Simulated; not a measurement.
# Ag(100) / 2 layers LiF / Ag(100) under bias

How much leaks through the barrier in Ag(100) / 2 layers LiF / Ag(100)?

Calculated with an electronic-structure code; plane-wave DFT, PBE+D3(BJ), PAW files; relaxation of a short slab with its lowest layers held; PAW set soft_1, in the first sound run; inputs show where later runs differ.

### 1. Set-up

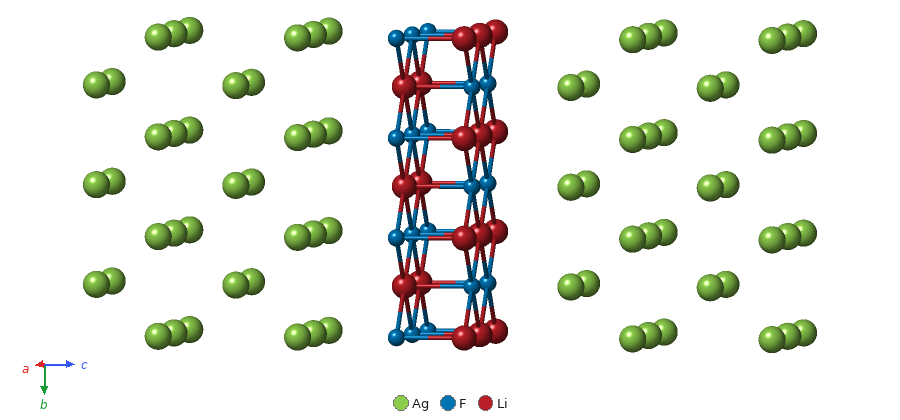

The starting structure, seen from the side, with the c axis across the page (silver green, fluorine blue, lithium red). 2×3×1 cells are drawn. Some periodic images of atoms are drawn too.

The cell holds 12 atoms: 8 Ag, 2 F and 2 Li. Cell: a = 2.889 Å, b = 2.889 Å, c = 35.042 Å, α = 90.0°, β = 90.0°, γ = 90.0°. It derives from LiF and Ag. Vacuum lies along c.

Coordinates:

```cif
data_structure
_symmetry_space_group_name_H-M 'P 1'
_symmetry_Int_Tables_number 1
_cell_length_a 2.8894
_cell_length_b 2.8894
_cell_length_c 35.0419
_cell_angle_alpha 90.000
_cell_angle_beta 90.000
_cell_angle_gamma 90.000
_cell_volume 292.55
loop_
_atom_site_label
_atom_site_type_symbol
_atom_site_fract_x
_atom_site_fract_y
_atom_site_fract_z
_atom_site_occupancy
Ag1 Ag 0.50000 0.50000 0.17122 1
Ag2 Ag 0.00000 0.00000 0.22953 1
Ag3 Ag 0.50000 0.50000 0.28783 1
Ag4 Ag 0.00000 0.00000 0.34614 1
F5 F 0.00000 0.00000 0.42889 1
Li6 Li 0.50000 0.50000 0.42889 1
F7 F 0.50000 0.50000 0.48549 1
Li8 Li 0.00000 0.00000 0.48549 1
Ag9 Ag 0.50000 0.50000 0.56825 1
Ag10 Ag 0.00000 0.00000 0.62656 1
Ag11 Ag 0.50000 0.50000 0.68486 1
Ag12 Ag 0.00000 0.00000 0.74316 1
```

### 2. Relaxation of a short slab

The distances at the junction aren't known in advance. A short slab of four layers a side finds them cheaply; its lowest layers are held. D3(BJ) dispersion is added in case the barrier binds weakly; it also acts between the metal's atoms, where it tends to overbind.

The input, input.yaml:

```yaml
crystal:
  lattice:
    - [2.8893797293, 0.0, 0.0]
    - [0.0, 2.8893797293, 0.0]
    - [0.0, 0.0, 35.0419434487]
  atoms:
    - { symbol: Ag, position: [0.5, 0.5, 0.17122338] }
    - { symbol: Ag, position: [0.0, 0.0, 0.2295277946] }
    - { symbol: Ag, position: [0.5, 0.5, 0.2878322093] }
    - { symbol: Ag, position: [0.0, 0.0, 0.3461366239] }
    - { symbol: F, position: [0.0, 0.0, 0.4288945909] }
    - { symbol: Li, position: [0.5, 0.5, 0.4288945909] }
    - { symbol: F, position: [0.5, 0.5, 0.4854937191] }
    - { symbol: Li, position: [0.0, 0.0, 0.4854937191] }
    - { symbol: Ag, position: [0.5, 0.5, 0.5682516861] }
    - { symbol: Ag, position: [0.0, 0.0, 0.6265561007] }
    - { symbol: Ag, position: [0.5, 0.5, 0.6848605153] }
    - { symbol: Ag, position: [0.0, 0.0, 0.74316493] }
kpoints:
  mp_grid: { grid: [9, 9, 1] }
hamiltonian:
  xc: pbe
  dispersion: d3bj
  pseudopotentials: { kind: paw, paw: { folder: soft_1 } }
scf:
  occupations: { method: fermi_dirac, width: 0.1 }
relax:
  f_tol: 0.03
  max_steps: 80
  constraints: [{ sites: [0, 1] }]
output:
  write_potential: true
  write_density: true
  volumetric_format: npy
```

The run is started by

```bash
dft run input.yaml --threads 4 --pin off --max-ram 15360MiB --backend cpu --events-out ev --progress --plain --runs-dir out
```

Numbers of over 12 decimals in the logs are rounded to 6 here.

What it wrote:

```text
Warning: crystal.symmetry: narrowed to the stabiliser of the relax constraints — unitary ops 16 → 8; lowered at sites 0, 1, 10, 11 (the operations that carried what is held of a site onto what its image site leaves free; the constrained walk keeps no symmetry that its constraints do not admit)
Engine: dft, aarch64-unknown-linux-gnu
Pseudopotentials: kind: paw
Pseudopotential: Ag, paw, valence charge 19, recommended cutoff 420 eV (normal), soft_1/Ag.paw
Pseudopotential: F, paw, valence charge 7, recommended cutoff 420 eV (normal), soft_1/F.paw
Pseudopotential: Li, paw, valence charge 3, recommended cutoff 420 eV (normal), soft_1/Li.paw
Functional definition: PBE
  parameter kappa = 0.804
  parameter beta = 0.066725
  exchange = pbe_x(kappa = kappa, mu = beta*pi^2/3)
  correlation = pbe_c(beta = beta)
Crystal: 12 atoms, lattice volume = 292.548 Å³
Basis set: ecut = 420 eV, 5673 PW (Γ), exchange–correlation on 40×40×480 points (8 copies of the dense FFT grid, shifted against one another)
Bands: 104, of which v1, the nominal top of the filled ones, is band 86 counted from 1 (85 counted from 0)
Symmetry: 8 space group operations
k-points: 15 of 81
Non-local potential: Ag, projectors of the file, l = 0: 3, l = 1: 2, l = 2: 2, l = 3: 1
Non-local potential: F, projectors of the file, l = 0: 2, l = 1: 2, l = 2: 1
Non-local potential: Li, projectors of the file, l = 0: 3, l = 1: 2, l = 2: 1
PAW form: soft (Blöchl's): semilocal exchange-correlation on the pseudo side does not see the compensation charge
PAW one-centre angular grid: Ag, 590 points (default); XC on 64 Gauss nodes
PAW one-centre angular grid: F, 110 points (default); XC on 64 Gauss nodes
PAW one-centre angular grid: Li, 110 points (default); XC on 96 Gauss nodes
Initial density: superposition of atomic densities (neutral atoms: chi_scale 0, normalization atom)
Initial wavefunctions: pseudopotential atomic-orbital guess
Functional: x = pbe(κ = 0.804, μ = 0.219515), c = pbe(β = 0.066725)
SCF iter   1: F=—  HF=-62764.035949 eV  |F-HF|=—  |Δ(HF+E_count)|=         —  Δρ=6.28e-2  dr2=2.20e1  ethr=3.10e-3  ⟨swp⟩=6.8  Hψ=6139  notcnv=0  defer=40
preconditioner: auto → LDOS  [metal: Δε(μ)=0.096 eV  Ē_g=9.401 eV  σ=0.100 eV  W_gap=0.23  n_scr=78 (ndim 8)  ℏωp=21.7 eV  f_vac=0.346  D(μ)=2.44/eV (n_scr^D=12)  β→1.0]
SCF iter   2: F=—  HF=-62764.240946 eV  |F-HF|=—  |Δ(HF+E_count)|=   2.05e-1  Δρ=8.16e-2  dr2=1.48e1  ethr=3.10e-3  ⟨swp⟩=3.3  Hψ=3782  notcnv=0  defer=102
SCF iter   3: F=—  HF=-62759.719478 eV  |F-HF|=—  |Δ(HF+E_count)|=    4.52e0  Δρ=7.28e-3  dr2=2.61e-1  ethr=3.10e-3  ⟨swp⟩=2.3  Hψ=3079  notcnv=0  defer=122
SCF iter   4: F=—  HF=-62759.668223 eV  |F-HF|=—  |Δ(HF+E_count)|=   5.13e-2  Δρ=2.78e-3  dr2=3.05e-2  ethr=1.51e-4  ⟨swp⟩=2.0  Hψ=2666  notcnv=0  defer=129
SCF iter   5: F=—  HF=-62759.666963 eV  |F-HF|=—  |Δ(HF+E_count)|=   1.26e-3  Δρ=1.70e-3  dr2=8.19e-3  ethr=1.77e-5  ⟨swp⟩=2.1  Hψ=2656  notcnv=0  defer=129
SCF iter   6: F=—  HF=-62759.665863 eV  |F-HF|=—  |Δ(HF+E_count)|=   1.10e-3  Δρ=3.55e-4  dr2=8.68e-4  ethr=4.76e-6  ⟨swp⟩=2.0  Hψ=2482  notcnv=0  defer=129
SCF iter   7: F=—  HF=-62759.666037 eV  |F-HF|=—  |Δ(HF+E_count)|=   1.74e-4  Δρ=1.78e-4  dr2=1.81e-4  ethr=5.05e-7  ⟨swp⟩=2.0  Hψ=2248  notcnv=0  defer=129
SCF iter   8: F=—  HF=-62759.666042 eV  |F-HF|=—  |Δ(HF+E_count)|=   5.05e-6  Δρ=4.81e-5  dr2=2.57e-5  ethr=1.05e-7  ⟨swp⟩=2.0  Hψ=2192  notcnv=0  defer=129
SCF iter   9: F=-62759.666042 eV  HF=-62759.666043 eV  |F-HF|=1.60e-6  |Δ(HF+E_count)|=   1.26e-6  Δρ=2.44e-5  dr2=2.38e-6  ethr=1.31e-8  ⟨swp⟩=10.9  Hψ=13293  notcnv=0
SCF 1 converged in 9 iterations: F = -62759.666042 eV  dr2 = 2.38e-6
  greatest PAW one-centre occupation: 1.001 electrons in one spin orbital (limit 2), on the Ag atom at site 1 (counted from 0), in its partial waves of l = 0
relax step   1: F+E_penalty+E_count = -62759.66604160 eV  Δ(F+E_penalty+E_count) = +0.000e0 eV  max|allowed force component| = 1.862e-1 eV/Å  Δτ_max = 0.0000 Å  (9 SCF iters, dr2 threshold 2.25e-5 eV, accepted)
Initial density: handed on by an earlier stage of this run
Initial wavefunctions: those handed on with the density
iter 1 solved again at ethr=1.26e-4 eV; its pass at ethr=3.10e-3 eV (dr2=2.16e-1 eV) is discarded
SCF iter   1: F=—  HF=-62759.738177 eV  |F-HF|=—  |Δ(HF+E_count)|=         —  Δρ=6.34e-3  dr2=2.25e-1  ethr=1.26e-4  ⟨swp⟩=1.4  Hψ=5826  notcnv=0  defer=107
preconditioner: auto → LDOS  [metal: Δε(μ)=0.022 eV  Ē_g=10.546 eV  σ=0.100 eV  W_gap=0.05  n_scr=78 (ndim 8)  ℏωp=22.1 eV  f_vac=0.357  D(μ)=2.17/eV (n_scr^D=12)  β→1.0]
SCF iter   2: F=—  HF=-62759.721547 eV  |F-HF|=—  |Δ(HF+E_count)|=   1.66e-2  Δρ=5.91e-3  dr2=1.72e-1  ethr=1.26e-4  ⟨swp⟩=2.1  Hψ=2739  notcnv=0  defer=107
SCF iter   3: F=—  HF=-62759.684069 eV  |F-HF|=—  |Δ(HF+E_count)|=   3.75e-2  Δρ=1.54e-3  dr2=9.00e-3  ethr=9.98e-5  ⟨swp⟩=2.0  Hψ=2664  notcnv=0  defer=126
SCF iter   4: F=—  HF=-62759.682579 eV  |F-HF|=—  |Δ(HF+E_count)|=   1.49e-3  Δρ=6.05e-4  dr2=1.43e-3  ethr=5.23e-6  ⟨swp⟩=2.7  Hψ=2682  notcnv=0  defer=126
SCF iter   5: F=—  HF=-62759.682253 eV  |F-HF|=—  |Δ(HF+E_count)|=   3.26e-4  Δρ=1.72e-4  dr2=2.56e-4  ethr=8.33e-7  ⟨swp⟩=2.0  Hψ=2112  notcnv=0  defer=126
SCF iter   6: F=—  HF=-62759.682242 eV  |F-HF|=—  |Δ(HF+E_count)|=   1.09e-5  Δρ=4.89e-5  dr2=1.95e-5  ethr=1.49e-7  ⟨swp⟩=2.1  Hψ=2123  notcnv=0  defer=125
SCF iter   7: F=-62759.682240 eV  HF=-62759.682240 eV  |F-HF|=6.96e-9  |Δ(HF+E_count)|=   1.46e-6  Δρ=1.05e-5  dr2=7.93e-7  ethr=1.26e-9  ⟨swp⟩=9.5  Hψ=12229  notcnv=0
SCF 2 converged in 7 iterations: F = -62759.682240 eV  dr2 = 7.93e-7
  greatest PAW one-centre occupation: 1.001 electrons in one spin orbital (limit 2), on the Ag atom at site 9 (counted from 0), in its partial waves of l = 0
relax step   2: F+E_penalty+E_count = -62759.68224030 eV  Δ(F+E_penalty+E_count) = -1.620e-2 eV  max|allowed force component| = 1.194e-1 eV/Å  Δτ_max = 0.1949 Å  (7 SCF iters, dr2 threshold 2.17e-6 eV, accepted)
SCF iter   1: F=—  HF=-62759.700246 eV  |F-HF|=—  |Δ(HF+E_count)|=         —  Δρ=2.63e-3  dr2=3.56e-2  ethr=2.26e-4  ⟨swp⟩=4.3  Hψ=3488  notcnv=0  defer=129
preconditioner: auto → LDOS  [metal: Δε(μ)=0.036 eV  Ē_g=10.583 eV  σ=0.100 eV  W_gap=0.09  n_scr=78 (ndim 8)  ℏωp=22.1 eV  f_vac=0.358  D(μ)=2.19/eV (n_scr^D=12)  β→1.0]
SCF iter   2: F=—  HF=-62759.697280 eV  |F-HF|=—  |Δ(HF+E_count)|=   2.97e-3  Δρ=2.34e-3  dr2=2.49e-2  ethr=2.07e-5  ⟨swp⟩=2.0  Hψ=2934  notcnv=0  defer=129
SCF iter   3: F=—  HF=-62759.691175 eV  |F-HF|=—  |Δ(HF+E_count)|=   6.11e-3  Δρ=7.22e-4  dr2=1.80e-3  ethr=1.45e-5  ⟨swp⟩=2.0  Hψ=2414  notcnv=0  defer=129
SCF iter   4: F=—  HF=-62759.690824 eV  |F-HF|=—  |Δ(HF+E_count)|=   3.51e-4  Δρ=2.22e-4  dr2=1.97e-4  ethr=1.05e-6  ⟨swp⟩=2.1  Hψ=2424  notcnv=0  defer=129
SCF iter   5: F=—  HF=-62759.690794 eV  |F-HF|=—  |Δ(HF+E_count)|=   2.96e-5  Δρ=4.78e-5  dr2=2.65e-5  ethr=1.15e-7  ⟨swp⟩=2.2  Hψ=2307  notcnv=0  defer=129
SCF iter   6: F=—  HF=-62759.690499 eV  |F-HF|=—  |Δ(HF+E_count)|=   2.94e-4  Δρ=1.64e-5  dr2=3.23e-6  ethr=1.54e-8  ⟨swp⟩=2.0  Hψ=2282  notcnv=0  defer=129
SCF iter   7: F=—  HF=-62759.690499 eV  |F-HF|=—  |Δ(HF+E_count)|=   7.24e-8  Δρ=6.19e-6  dr2=3.01e-7  ethr=1.88e-9  ⟨swp⟩=2.0  Hψ=2160  notcnv=0  defer=129
SCF iter   8: F=-62759.690499 eV  HF=-62759.690499 eV  |F-HF|=1.05e-8  |Δ(HF+E_count)|=   1.01e-7  Δρ=2.66e-6  dr2=2.29e-8  ethr=5.81e-11  ⟨swp⟩=9.2  Hψ=10008  notcnv=0
SCF 3 converged in 8 iterations: F = -62759.690499 eV  dr2 = 2.29e-8
relax step   3: F+E_penalty+E_count = -62759.69049946 eV  Δ(F+E_penalty+E_count) = -8.259e-3 eV  max|allowed force component| = 4.573e-2 eV/Å  Δτ_max = 0.0683 Å  (8 SCF iters, accepted)
[...]
relax step   4: F+E_penalty+E_count = -62759.69437612 eV  Δ(F+E_penalty+E_count) = -3.877e-3 eV  max|allowed force component| = 1.651e-2 eV/Å  Δτ_max = 0.1190 Å  (8 SCF iters, accepted)
SCF iter   1: F=—  HF=-62759.703363 eV  |F-HF|=—  |Δ(HF+E_count)|=         —  Δρ=2.48e-3  dr2=3.19e-2  ethr=1.73e-4  ⟨swp⟩=4.5  Hψ=3472  notcnv=0  defer=123
preconditioner: auto → LDOS  [metal: Δε(μ)=0.020 eV  Ē_g=10.616 eV  σ=0.100 eV  W_gap=0.05  n_scr=78 (ndim 8)  ℏωp=22.1 eV  f_vac=0.361  D(μ)=2.26/eV (n_scr^D=12)  β→1.0]
SCF iter   2: F=—  HF=-62759.700748 eV  |F-HF|=—  |Δ(HF+E_count)|=   2.61e-3  Δρ=2.18e-3  dr2=2.26e-2  ethr=1.86e-5  ⟨swp⟩=2.1  Hψ=3003  notcnv=0  defer=127
SCF iter   3: F=—  HF=-62759.695522 eV  |F-HF|=—  |Δ(HF+E_count)|=   5.23e-3  Δρ=6.48e-4  dr2=1.68e-3  ethr=1.31e-5  ⟨swp⟩=2.0  Hψ=2465  notcnv=0  defer=127
SCF iter   4: F=—  HF=-62759.695242 eV  |F-HF|=—  |Δ(HF+E_count)|=   2.80e-4  Δρ=2.14e-4  dr2=2.45e-4  ethr=9.78e-7  ⟨swp⟩=2.1  Hψ=2400  notcnv=0  defer=127
SCF iter   5: F=—  HF=-62759.695212 eV  |F-HF|=—  |Δ(HF+E_count)|=   2.99e-5  Δρ=6.18e-5  dr2=4.20e-5  ethr=1.43e-7  ⟨swp⟩=2.2  Hψ=2398  notcnv=0  defer=127
SCF iter   6: F=—  HF=-62759.695076 eV  |F-HF|=—  |Δ(HF+E_count)|=   1.36e-4  Δρ=1.47e-5  dr2=2.54e-6  ethr=2.44e-8  ⟨swp⟩=2.0  Hψ=2263  notcnv=0  defer=128
SCF iter   7: F=—  HF=-62759.695076 eV  |F-HF|=—  |Δ(HF+E_count)|=   5.10e-8  Δρ=6.33e-6  dr2=3.27e-7  ethr=1.48e-9  ⟨swp⟩=2.0  Hψ=2168  notcnv=0  defer=128
SCF iter   8: F=-62759.695076 eV  HF=-62759.695076 eV  |F-HF|=3.04e-9  |Δ(HF+E_count)|=   1.23e-7  Δρ=2.03e-6  dr2=1.49e-8  ethr=5.81e-11  ⟨swp⟩=9.2  Hψ=9922  notcnv=0
SCF 5 converged in 8 iterations: F = -62759.695076 eV  dr2 = 1.49e-8
relax step   5: F+E_penalty+E_count = -62759.69507635 eV  Δ(F+E_penalty+E_count) = -7.002e-4 eV  max|allowed force component| = 1.721e-2 eV/Å  Δτ_max = 0.0592 Å  (8 SCF iters, accepted)
NSCF: frozen V_eff on 15 k-points
the band table was solved once a step of the walk had ended and its energy, with any forces and stress, was formed, with the checks that follow a solve (8089 applications of the Hamiltonian). They found nothing against the state; the energy, forces and stress were not computed again (output.eigenvalues in the input reference)
WARN: The output density's exchange-correlation potential varies sharply where the density is thin. Do not read a vacuum level from v_tot or v_xc, or from such a field of the output density. On a cell that repeats whose density bears no net charge and no dipole along the vacuum's axis use v_es (v_loc + v_h of the components); under efield.dipole_correction with no amplitude use v_es + v_field, which holds any externa [...]
SCF converged after 8 iterations
Free energy (F): -62759.695076 eV
Harris-Foulkes:  -62759.695076 eV  (|F-HF|=3.04e-9)
Internal energy: -62759.622160 eV  (E = F + TS)
E sigma→0 (E₀):  -62759.658618 eV
Entropy (-TS):   -0.072917 eV (-6.076 meV/atom)
Fermi energy:    6.964094 eV
--- Per-component energies (eV) ---
  E_band       = -3645.467654
  E_kinetic    = 4173.150371
  E_local      = -241490.183523  (includes V_loc(G=0)·N_el)
  E_nonlocal   = 390.420588
  E_hartree    = 119649.606800
  E_xc         = -1443.752616
  E_vxc        = -1829.995100  (∫ρ·V_xc dr)
  E_paw        = -32104.785809  (= ΣΔE_a)
  E_vpaw       = -4188.057272  (= ΣTr[D̂ρ^β])
  E_aug_tail   = 0.005018  (compensation charges beyond the density's cutoff)
  E_ewald      = 88070.347804
  E_disp       = -4.430792  (pairwise vdW)
  E_smearing   = -0.072917  (= −TS)
  E_closure    = -0.000000  (closes the sum)
  Σ components = -62759.695076   (vs F -62759.695076, Δ=0.00e0)
--- Forces (eV/Å), atoms counted from 1 ---
  atom   1  Ag    -0.00000000     0.00000000     0.01222582
  atom   2  Ag    -0.00000000     0.00000000    -0.01807032
  atom   3  Ag    -0.00000000     0.00000000     0.00642152
  atom   4  Ag     0.00000000     0.00000000     0.00090767
  atom   5  F      0.00000000     0.00000000     0.00716551
  atom   6  Li     0.00000000     0.00000000     0.01720744
  atom   7  F     -0.00000000     0.00000000    -0.01154575
  atom   8  Li     0.00000000     0.00000000    -0.01324889
  atom   9  Ag     0.00000000     0.00000000    -0.00409057
  atom  10  Ag    -0.00000000     0.00000000    -0.00278919
  atom  11  Ag     0.00000000     0.00000000     0.00465705
  atom  12  Ag     0.00000000     0.00000000     0.00120202
  max |Σ_I F_I| component: 4.23e-5 eV/Å
--- Band table (eV; the first three rows and the last of 15) ---
  k-point 0: bands = [... 82 lower, 4.0256, 4.0256, 4.0268, 4.0268, 4.3947, 4.4958, 6.8450, 6.9434, ... 14 higher]
  k-point 1: bands = [... 82 lower, 3.8841, 3.8856, 4.0558, 4.0569, 4.8444, 4.9121, 7.1992, 7.2719, ... 14 higher]
  k-point 2: bands = [... 82 lower, 3.9012, 3.9022, 4.0190, 4.0198, 5.6034, 5.6253, 8.0710, 8.0930, ... 14 higher]
  k-point 14: bands = [... 82 lower, 8.4618, 8.4653, 9.6033, 9.6075, 10.1937, 10.1962, 11.4718, 11.4759, ... 14 higher]
--- Relaxed structure (5 steps of the walk, 5 accepted, 0 SCFs on fresh bases) ---
  F+E_penalty+E_count = -62759.69507635 eV   max|allowed force component| = 1.721e-2 eV/Å
  atoms:
    - { symbol: Ag, position: [0.5, 0.5, 0.171223] }
    - { symbol: Ag, position: [0.0, 0.0, 0.229528] }
    - { symbol: Ag, position: [0.5, 0.5, 0.288163] }
    - { symbol: Ag, position: [0, 0.0, 0.345915] }
    - { symbol: F, position: [0, 0.0, 0.423310] }
    - { symbol: Li, position: [0.5, 0.5, 0.423537] }
    - { symbol: F, position: [0.5, 0.5, 0.479999] }
    - { symbol: Li, position: [0, 0.0, 0.479703] }
    - { symbol: Ag, position: [0.5, 0.5, 0.557329] }
    - { symbol: Ag, position: [0, 0.0, 0.615046] }
    - { symbol: Ag, position: [0.5, 0.5, 0.673690] }
    - { symbol: Ag, position: [0, 0.0, 0.731872] }
```

Wall time 56 s (4 threads of Arm Neoverse V2, shared host); peak memory 1 GiB; 3.6 min of CPU time.

The steps of the relaxation:

| step | energy less that of the first step (eV) | largest force component (eV/Å) |
| --- | --- | --- |
| 1 | 0.0000 | 0.1862 |
| 2 | -0.0162 | 0.1194 |
| 3 | -0.0245 | 0.0457 |
| 4 | -0.0283 | 0.0165 |
| 5 | -0.0290 | 0.0172 |

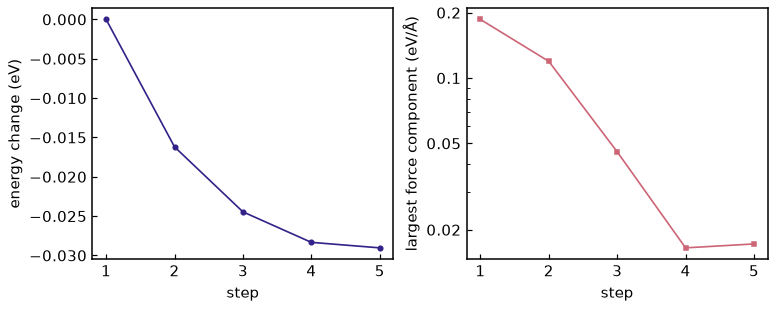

Energy and largest force along the relaxation.

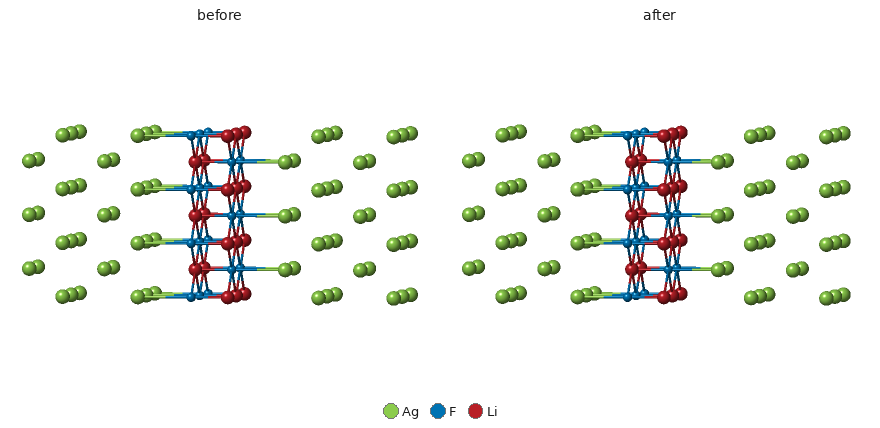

Before and after, at one scale.

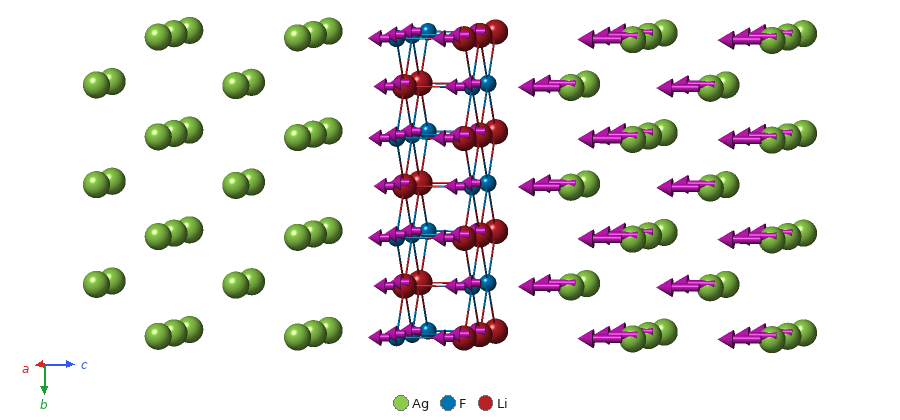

Displacements in the relaxation, exaggerated; the longest in the cell stands for 0.40 Å. 2×3×1 cells are drawn. Some periodic images of atoms are drawn too.

The atoms that moved most (Å):

| atom | dx | dy | dz | length |
| --- | --- | --- | --- | --- |
| Ag10 | 0.000 | 0.000 | -0.403 | 0.403 |
| Ag12 | 0.000 | 0.000 | -0.396 | 0.396 |
| Ag11 | 0.000 | 0.000 | -0.391 | 0.391 |
| Ag9 | 0.000 | 0.000 | -0.383 | 0.383 |
| Li8 | 0.000 | 0.000 | -0.203 | 0.203 |
| F5 | 0.000 | 0.000 | -0.196 | 0.196 |
| F7 | 0.000 | 0.000 | -0.193 | 0.193 |
| Li6 | 0.000 | 0.000 | -0.188 | 0.188 |

This step gave:

| Item | Value |
| --- | --- |
| free energy | -62759.6951 eV |
| energy at zero smearing | -62759.6586 eV |
| Fermi energy | 6.964 eV |

The largest force component on a free atom ends at 0.017 eV/Å, under the tolerance of 0.03, after 5 steps.

(Part 1 of 2 ends here.)

[Logs are printed without paths, hosts, clocks, repeated set-up lines and the standing remarks that a program may print on its own settings, such as how far it seeks lower states.]

[Hosts, paths, dates, database ids (printed as entryN), source tags and the programs' standing remarks are cut or masked in the printed files.]
